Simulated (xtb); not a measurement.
**C7H8S (benzyl mercaptan) at GFN2-xTB**

Aim: a geometry optimisation of C7H8S (benzyl mercaptan). 

Program for the calculation: xtb 6.7.1.

2 further runs of the same task are left out: 2 set aside as unsound or not needed.

## (1) The molecule

C7H8S has 16 atoms, charge 0, and is taken as a singlet. SMILES: `SCc1ccccc1`. All atoms were displaced at random from a relaxed shape. The run starts from this shape.

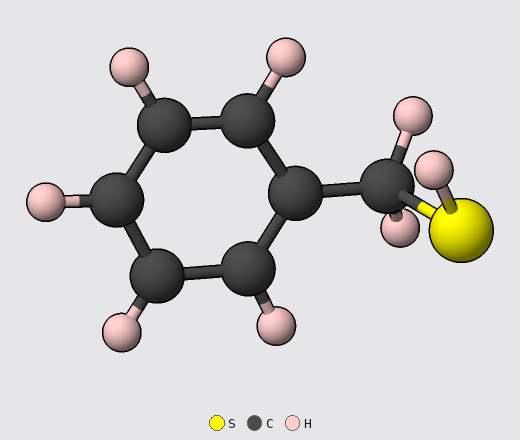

The structure, seen from a chosen angle (sulfur yellow, carbon dark grey, hydrogen pink).

## (2) A structure relaxation at GFN2-xTB

.CHRG reads:

```
0
```

.UHF reads:

```
0
```

xtb.inp reads:

```
$opt
   engine=inertial
$end
```

struc.xyz reads:

```xyz
16

S      1.83839000    -0.95603000     2.30725000
C      1.49854000    -1.27303000     0.48011000
C      0.37922000    -0.51052000     0.02075000
C      0.53105000     0.83125000    -0.57503000
C     -0.46502000     1.52080000    -1.02221000
C     -1.74440000     1.14705000    -0.85024000
C     -2.01800000    -0.09552000    -0.22038000
C     -0.90386000    -0.87752000     0.21460000
H      2.08898000     0.39395000     2.15375000
H      1.26777000    -2.31343000     0.42566000
H      2.50126000    -1.10458000    -0.06958000
H      1.59308000     1.16280000    -0.73904000
H     -0.30086000     2.47001000    -1.55826000
H     -2.57954000     1.82290000    -1.18437000
H     -2.97923000    -0.36159000    -0.06525000
H     -1.13570000    -1.82278000     0.65282000
```

The run is started by

```sh
$ xtb struc.xyz --input xtb.inp -o tight --gfn 2 > run.log
```

Log:

```text
* xtb version 6.7.1
   ID    Z sym.   atoms
    1   16 S      1
    2    6 C      2-8
    3    1 H      9-16

           -------------------------------------------------
          |                Calculation Setup                |
           -------------------------------------------------

          program call               : xtb struc.xyz --input xtb.inp -o tight --gfn 2
          coordinate file            : struc.xyz
          omp threads                :                     1

           -------------------------------------------------
          |                 G F N 2 - x T B                 |
           -------------------------------------------------

      * Hamiltonian:
        H0-scaling (s, p, d)           1.850000    2.230000    2.230000
        zeta-weighting                 0.500000
      * Dispersion:
        s8                             2.700000
        a1                             0.520000
        a2                             5.000000
        s9                             5.000000
      * Repulsion:
        kExp                           1.500000    1.000000
        rExp                           1.000000
      * Coulomb:
        alpha                          2.000000
        third order                    shell-resolved
        anisotropic                    true
        a3                             3.000000
        a5                             4.000000
        cn-shift                       1.200000
        cn-exp                         4.000000
        max-rad                        5.000000

          ...................................................
          :                      SETUP                      :
          :.................................................:
          :  # basis functions                  46          :
          :  # atomic orbitals                  45          :
          :  # shells                           25          :
          :  # electrons                        42          :
          :  max. iterations                   250          :
          :  Hamiltonian                  GFN2-xTB          :
          :  restarted?                      false          :
          :  GBSA solvation                  false          :
          :  PC potential                    false          :
          :  electronic temp.          300.0000000     K    :
          :  accuracy                    1.0000000          :
          :  -> integral cutoff          0.2500000E+02      :
          :  -> integral neglect         0.1000000E-07      :
          :  -> SCF convergence          0.1000000E-05 Eh   :
          :  -> wf. convergence          0.1000000E-03 e    :
          :  Broyden damping             0.4000000          :
          :  net charge                          0          :
          :  unpaired electrons                  0          :
          ...................................................

 iter      E             dE          RMSdq      gap      omega  full diag
   1    -22.6185518 -0.226186E+02  0.453E+00    3.90       0.0  T
   2    -22.6424799 -0.239281E-01  0.268E+00    3.39       1.0  T
   3    -22.6404729  0.200697E-02  0.924E-01    3.20       1.0  T
[... 8 lines of this table left out ...]
  12    -22.6449907 -0.424777E-09  0.149E-04    3.23     168.1  T

   *** convergence criteria satisfied after 12 iterations ***

         #    Occupation            Energy/Eh            Energy/eV
      -------------------------------------------------------------
         1        2.0000           -0.7098237             -19.3153
       ...           ...                  ...                  ...
        15        2.0000           -0.4723002             -12.8519
        16        2.0000           -0.4605859             -12.5332
        17        2.0000           -0.4395379             -11.9604
[... 8 lines of this table left out ...]
        26                         -0.0912064              -2.4819
       ...                                ...                  ...
        45                          0.7845658              21.3491
      -------------------------------------------------------------
                  HL-Gap            0.1187410 Eh            3.2311 eV
             Fermi-level           -0.3119469 Eh           -8.4885 eV

 SCC (total)                   0 d,  0 h,  0 min,  0.020 sec
 SCC setup                      ...        0 min,  0.000 sec (  0.849%)
 Dispersion                     ...        0 min,  0.000 sec (  0.788%)
 classical contributions        ...        0 min,  0.000 sec (  0.194%)
 integral evaluation            ...        0 min,  0.004 sec ( 17.369%)
 iterations                     ...        0 min,  0.010 sec ( 48.462%)
 molecular gradient             ...        0 min,  0.006 sec ( 31.291%)
 printout                       ...        0 min,  0.000 sec (  0.960%)

[... 25 lines left out ...]
          :   grad. convergence         0.8000000E-03 Eh/a0 :
[... 46 lines left out ...]
 * total energy  :   -22.2753450 Eh     change    :  -0.7586883E-02 Eh
[... 19 lines left out ...]
   gradient norm :     0.1126973 Eh/a0  converged?    E=F G=F D=F
[... 36 lines left out ...]
 * total energy  :   -22.2885821 Eh     change    :  -0.1746718E-02 Eh
[... 17 lines left out ...]
   gradient norm :     0.0746341 Eh/a0  converged?    E=F G=F D=F
[... 32 lines left out ...]
 * total energy  :   -22.2880480 Eh     change    :  -0.1888323E-03 Eh
[... 17 lines left out ...]
   gradient norm :     0.0668798 Eh/a0  converged?    E=F G=F D=F
[... 32 lines left out ...]
 * total energy  :   -22.2890029 Eh     change    :  -0.3626108E-03 Eh
[... 17 lines left out ...]
   gradient norm :     0.0494115 Eh/a0  converged?    E=F G=F D=F
[... 33 lines left out ...]
 * total energy  :   -22.2901688 Eh     change    :  -0.3902119E-03 Eh
[... 18 lines left out ...]
   gradient norm :     0.0246876 Eh/a0  converged?    E=F G=F D=F
[... 34 lines left out ...]
 * total energy  :   -22.2908321 Eh     change    :  -0.1041307E-03 Eh
[... 18 lines left out ...]
   gradient norm :     0.0315206 Eh/a0  converged?    E=F G=F D=F
[... 29 lines left out ...]
 * total energy  :   -22.2908960 Eh     change    :  -0.2681742E-04 Eh
[... 18 lines left out ...]
   gradient norm :     0.0274358 Eh/a0  converged?    E=F G=F D=F
[... 32 lines left out ...]
 * total energy  :   -22.2912654 Eh     change    :  -0.1354832E-03 Eh
[... 17 lines left out ...]
   gradient norm :     0.0156718 Eh/a0  converged?    E=F G=F D=F
[... 32 lines left out ...]
 * total energy  :   -22.2915651 Eh     change    :  -0.8314860E-04 Eh
[... 17 lines left out ...]
   gradient norm :     0.0178605 Eh/a0  converged?    E=F G=F D=F
[... 32 lines left out ...]
 * total energy  :   -22.2919273 Eh     change    :  -0.1617097E-03 Eh
[... 17 lines left out ...]
   gradient norm :     0.0125219 Eh/a0  converged?    E=F G=F D=F
[... 34 lines left out ...]
 * total energy  :   -22.2924109 Eh     change    :  -0.1107628E-03 Eh
[... 18 lines left out ...]
   gradient norm :     0.0126725 Eh/a0  converged?    E=F G=F D=F
[... 34 lines left out ...]
 * total energy  :   -22.2926496 Eh     change    :  -0.6179480E-04 Eh
[... 16 lines left out ...]
   gradient norm :     0.0054020 Eh/a0  converged?    E=F G=F D=T
[... 30 lines left out ...]
 * total energy  :   -22.2926657 Eh     change    :  -0.7440988E-05 Eh
[... 16 lines left out ...]
   gradient norm :     0.0041531 Eh/a0  converged?    E=F G=F D=F
[... 30 lines left out ...]
 * total energy  :   -22.2926922 Eh     change    :  -0.9148518E-05 Eh
[... 16 lines left out ...]
   gradient norm :     0.0035573 Eh/a0  converged?    E=F G=F D=F
[... 31 lines left out ...]
 * total energy  :   -22.2927172 Eh     change    :  -0.7290114E-05 Eh
[... 16 lines left out ...]
   gradient norm :     0.0026898 Eh/a0  converged?    E=F G=F D=F
[... 30 lines left out ...]
 * total energy  :   -22.2927367 Eh     change    :  -0.5906176E-05 Eh
[... 16 lines left out ...]
   gradient norm :     0.0022015 Eh/a0  converged?    E=F G=F D=F
[... 30 lines left out ...]
 * total energy  :   -22.2927547 Eh     change    :  -0.6192613E-05 Eh
[... 16 lines left out ...]
   gradient norm :     0.0019686 Eh/a0  converged?    E=F G=F D=F
[... 31 lines left out ...]
 * total energy  :   -22.2927744 Eh     change    :  -0.6640323E-05 Eh
[... 16 lines left out ...]
   gradient norm :     0.0018275 Eh/a0  converged?    E=F G=F D=F
[... 30 lines left out ...]
 * total energy  :   -22.2927958 Eh     change    :  -0.7141809E-05 Eh
[... 16 lines left out ...]
   gradient norm :     0.0016121 Eh/a0  converged?    E=F G=F D=F
[... 31 lines left out ...]
 * total energy  :   -22.2928174 Eh     change    :  -0.7180448E-05 Eh
[... 17 lines left out ...]
   gradient norm :     0.0012496 Eh/a0  converged?    E=F G=F D=F
[... 32 lines left out ...]
 * total energy  :   -22.2928360 Eh     change    :  -0.4798241E-05 Eh
[... 17 lines left out ...]
   gradient norm :     0.0013481 Eh/a0  converged?    E=F G=F D=F
[... 32 lines left out ...]
 * total energy  :   -22.2928437 Eh     change    :  -0.2031346E-05 Eh
[... 16 lines left out ...]
   gradient norm :     0.0008532 Eh/a0  converged?    E=T G=F D=T
[... 18 lines left out ...]
   *** GEOMETRY OPTIMIZATION CONVERGED AFTER 67 CYCLES ***
[... 60 lines left out ...]
          |                Final Singlepoint                |
[... 30 lines left out ...]
   *** convergence criteria satisfied after 3 iterations ***
[... 25 lines left out ...]
         :::::::::::::::::::::::::::::::::::::::::::::::::::::
         ::                     SUMMARY                     ::
         :::::::::::::::::::::::::::::::::::::::::::::::::::::
         :: total energy             -22.292844481793 Eh    ::
         :: gradient norm              0.000734662526 Eh/a0 ::
         :: HOMO-LUMO gap              3.537405017411 eV    ::
         ::.................................................::
         :: SCC energy               -22.656745862420 Eh    ::
         :: -> isotropic ES            0.004774186112 Eh    ::
         :: -> anisotropic ES          0.002215094461 Eh    ::
         :: -> anisotropic XC          0.015794529620 Eh    ::
         :: -> dispersion             -0.013457875521 Eh    ::
         :: repulsion energy           0.363901380627 Eh    ::
         :: add. restraining           0.000000000000 Eh    ::
         :: total charge               0.000000000000 e     ::
         :::::::::::::::::::::::::::::::::::::::::::::::::::::

           -------------------------------------------------
          |                Property Printout                |
           -------------------------------------------------

    * Orbital Energies and Occupations

         #    Occupation            Energy/Eh            Energy/eV
      -------------------------------------------------------------
         1        2.0000           -0.7116988             -19.3663
       ...           ...                  ...                  ...
         9        2.0000           -0.5219015             -14.2017
        10        2.0000           -0.5086385             -13.8408
        11        2.0000           -0.4996338             -13.5957
[... 20 lines of this table left out ...]
        32                          0.1438970               3.9156
       ...                                ...                  ...
        45                          0.6577759              17.8990
      -------------------------------------------------------------
                  HL-Gap            0.1299972 Eh            3.5374 eV
             Fermi-level           -0.3055069 Eh           -8.3133 eV

     #   Z          covCN         q      C6AA      α(0)
     1  16 S        1.926    -0.282   153.235    20.835
     2   6 C        3.801    -0.001    20.604     6.463
     3   6 C        3.005     0.010    27.776     8.645
[... 12 lines of this table left out ...]
    16   1 H        0.926     0.037     2.488     2.467

 Mol. C6AA /au·bohr⁶  :       3734.623235
 Mol. C8AA /au·bohr⁸  :     106003.876918
 Mol. α(0) /au        :         98.940932

Wiberg/Mayer (AO) data.
largest (>0.10) Wiberg bond orders for each atom

 ---------------------------------------------------------------------------
     #   Z sym  total        # sym  WBO       # sym  WBO       # sym  WBO
 ---------------------------------------------------------------------------
     1  16 S    2.021 --     2 C    0.968     9 H    0.965
     2   6 C    3.976 --     3 C    1.027    11 H    0.974    10 H    0.969
                             1 S    0.968
     3   6 C    3.988 --     4 C    1.407     8 C    1.405     2 C    1.027
                             6 C    0.108
     4   6 C    3.992 --     5 C    1.445     3 C    1.407    12 H    0.969
                             7 C    0.110
     5   6 C    3.993 --     4 C    1.445     6 C    1.439    13 H    0.971
                             8 C    0.111
     6   6 C    3.993 --     5 C    1.439     7 C    1.436    14 H    0.971
                             3 C    0.108
     7   6 C    3.993 --     8 C    1.449     6 C    1.436    15 H    0.971
                             4 C    0.110
     8   6 C    3.992 --     7 C    1.449     3 C    1.405    16 H    0.969
                             5 C    0.111
     9   1 H    0.975 --     1 S    0.965
    10   1 H    0.997 --     2 C    0.969
    11   1 H    0.997 --     2 C    0.974
[... 4 lines of this table left out ...]
    16   1 H    0.999 --     8 C    0.969
 ---------------------------------------------------------------------------

Topologies differ in total number of bonds
Writing topology from bond orders to xtbtopo.mol

molecular dipole:
                 x           y           z       tot (Debye)
 q only:       -0.143       0.294      -0.555
   full:       -0.158       0.378      -0.817       2.324
molecular quadrupole (traceless):
                xx          xy          yy          xz          yz          zz
 q only:        2.103       1.912       1.836      -2.455       2.728      -3.939
  q+dip:        5.137       3.024       4.234      -4.540       1.546      -9.370
   full:        3.093       3.014       3.870      -4.182       3.324      -6.963

           -------------------------------------------------
          |                Geometry Summary                 |
           -------------------------------------------------

      molecular mass/u    :      124.2034647
   center of mass at/Å    :        0.2214705      -0.1612789       0.3908406
  moments of inertia/u·Å² :        0.1230779E+03   0.4927949E+03   0.5502436E+03
rotational constants/cm⁻¹ :        0.1369672E+00   0.3420822E-01   0.3063667E-01

 * 14 selected distances

     #   Z          #   Z                                           value/Å
     3   6 C        4   6 C                                       1.3898608
     4   6 C        5   6 C                                       1.3833231
     5   6 C        6   6 C                                       1.3846114
     6   6 C        7   6 C                                       1.3850637
     3   6 C        8   6 C                                       1.3899364 (max)
     7   6 C        8   6 C                                       1.3826357
     1  16 S        9   1 H                                       1.3313307
     2   6 C       10   1 H                                       1.0889742
     2   6 C       11   1 H                                       1.0894856
     4   6 C       12   1 H                                       1.0817236
     5   6 C       13   1 H                                       1.0803073
     6   6 C       14   1 H                                       1.0797355 (min)
     7   6 C       15   1 H                                       1.0803044
     8   6 C       16   1 H                                       1.0805480

 * 3 distinct bonds (by element types)

   Z      Z             #   av. dist./Å        max./Å        min./Å
   1 H    6 C           7     1.0830112     1.0894856     1.0797355
   6 C    6 C           6     1.3859052     1.3899364     1.3826357
   1 H   16 S           1     1.3313307     1.3313307     1.3313307

optimized geometry written to: xtbopt.xyz

           -------------------------------------------------
          | TOTAL ENERGY              -22.292844481793 Eh   |
          | GRADIENT NORM               0.000734662526 Eh/α |
          | HOMO-LUMO GAP               3.537405017411 eV   |
           -------------------------------------------------

------------------------------------------------------------------------
------------------------------------------------------------------------
 total:
 * wall-time:     0 d,  0 h,  0 min,  1.352 sec
 *  cpu-time:     0 d,  0 h,  0 min,  1.338 sec
 * ratio c/w:     0.990 speedup
 SCF:
 * wall-time:     0 d,  0 h,  0 min,  0.020 sec
 *  cpu-time:     0 d,  0 h,  0 min,  0.020 sec
 * ratio c/w:     0.978 speedup
 ANC optimizer:
 * wall-time:     0 d,  0 h,  0 min,  1.312 sec
 *  cpu-time:     0 d,  0 h,  0 min,  1.299 sec
 * ratio c/w:     0.990 speedup
```

Standard error:

```text
normal termination of xtb
```

It also wrote xtbopt.xyz:

```text
16
 energy: -22.292844481793 gnorm: 0.000734662526 xtb: 6.7.1
S            1.84969185586256       -0.94791148896624        2.27473851935232
C            1.50810519093858       -1.26765598632837        0.49280186397721
C            0.36743305673964       -0.43822110563730        0.00624709800890
C            0.60141509312169        0.78569005708529       -0.60938789789775
C           -0.45693190845539        1.56967746834734       -1.03229201151255
C           -1.75893438420793        1.13893334202272       -0.84151127065297
C           -2.00019647561369       -0.07671802468916       -0.22313797094724
C           -0.94261539589467       -0.85976618996763        0.20117201043569
H            2.06705678049520        0.35862550591240        2.13999942538900
H            1.28226506060103       -2.33208916276150        0.44987354800608
H            2.42742683209791       -1.06387822992827       -0.05519538854938
H            1.61819334804795        1.12107889797547       -0.76366678491195
H           -0.26364679251949        2.51899262786148       -1.51031413064068
H           -2.58499204901609        1.74924365818832       -1.17464560234924
H           -3.01473817830155       -0.41577206524614       -0.07212497212882
H           -1.12785203389575       -1.80646930386843        0.68802356442141
```

Wall time 1.4 s (1 thread of Intel Xeon at 2.50GHz (Skylake/Cascade Lake), shared host).

Step by step:

```csv
step,energy from the first frame kept (eV)
0,0.0000
3,-0.5685
6,-0.7199
9,-0.7350
12,-0.7639
15,-0.7945
18,-0.8041
21,-0.8080
24,-0.8186
27,-0.8258
30,-0.8386
33,-0.8486
36,-0.8530
39,-0.8536
42,-0.8544
45,-0.8550
48,-0.8555
51,-0.8560
54,-0.8565
57,-0.8571
60,-0.8577
63,-0.8581
66,-0.8582
67,-0.8583
```

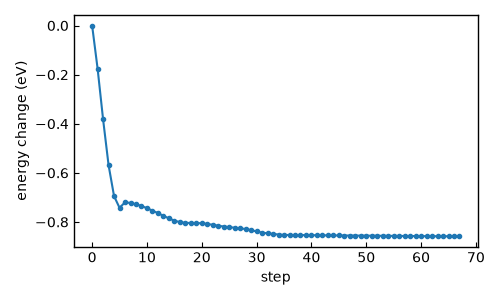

Energy along the run.

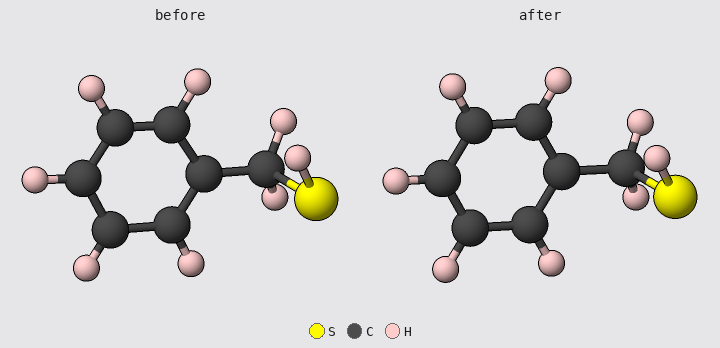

Before and after, at one scale.

After the run. Bond lengths: S1–C2 1.842 Å, C2–C3 1.492 Å, C3–C4 1.390 Å, C4–C5 1.383 Å, C5–C6 1.385 Å, C6–C7 1.385 Å, C3–C8 1.390 Å, C7–C8 1.383 Å, S1–H9 1.331 Å, C2–H10 1.089 Å, C2–H11 1.089 Å, C4–H12 1.082 Å, C5–H13 1.080 Å, C6–H14 1.080 Å, C7–H15 1.080 Å, C8–H16 1.081 Å. Some angles: S1–C2–C3 111.1°, C2–C3–C4 120.4°, C2–C3–C8 120.4°, C4–C3–C8 119.2°, C3–C4–C5 120.4°, C4–C5–C6 120.1°, C5–C6–C7 119.9°, C6–C7–C8 120.1°, C3–C8–C7 120.4°, S1–C2–H10 104.3°.

## (3) Outcome

Level: GFN2-xTB.

| quantity | value |
| --- | --- |
| total energy at the end | -22.29284 Eh |
| dipole moment | 2.32 D |
| HOMO energy | -10.08 eV |
| LUMO energy | -6.54 eV |
| HOMO–LUMO gap | 3.54 eV |
| dispersion energy | -35.33 kJ/mol |
| mean polarisability (D4 model) | 98.9 bohr³ |

In words: At the final geometry: Bond lengths: S1–C2 1.842 Å, C2–C3 1.492 Å, C3–C4 1.390 Å, C4–C5 1.383 Å, C5–C6 1.385 Å, C6–C7 1.385 Å, C3–C8 1.390 Å, C7–C8 1.383 Å, S1–H9 1.331 Å, C2–H10 1.089 Å, C2–H11 1.089 Å, C4–H12 1.082 Å, C5–H13 1.080 Å, C6–H14 1.080 Å, C7–H15 1.080 Å, C8–H16 1.081 Å. Some angles: S1–C2–C3 111.1°, C2–C3–C4 120.4°, C2–C3–C8 120.4°, C4–C3–C8 119.2°, C3–C4–C5 120.4°, C4–C5–C6 120.1°, C5–C6–C7 119.9°, C6–C7–C8 120.1°, C3–C8–C7 120.4°, S1–C2–H10 104.3°. The optimisation took 67 steps and changed the energy by -0.858 eV. Mulliken charges run from -0.28 on S1 to +0.16 on H9.
